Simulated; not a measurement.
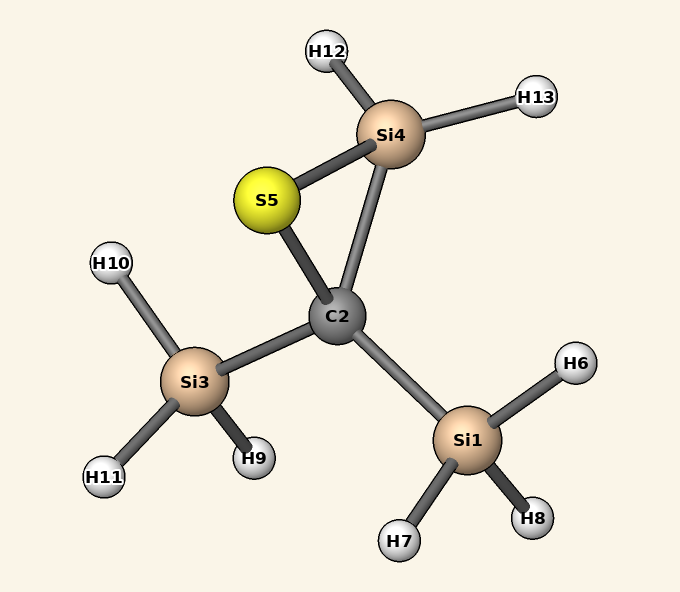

The questions are on Mulliken charges. Computed geometry: PBE0-D4/def2-TZVP optimisation. No frequency run is at hand to confirm it as a minimum. Properties computed with RKS r2SCAN-D4/def2-TZVPP.

Give the Mulliken charges atom by atom.

```
atom  value (e)
 Si1       0.27
  C2      −0.18
 Si3       0.27
 Si4       0.37
  S5      −0.25
  H6      −0.06
  H7      −0.06
  H8      −0.07
  H9      −0.07
 H10      −0.06
 H11      −0.06
 H12      −0.05
 H13      −0.05
```

Mulliken values depend strongly on the basis set and can even reverse the polarity of a bond.

Cost: the r2SCAN-D4/def2-TZVPP single point behind this (13 atoms in its input) took 7.5 s of wall time on 4 threads of Arm Neoverse V2. The host was shared, and the program was a development build.
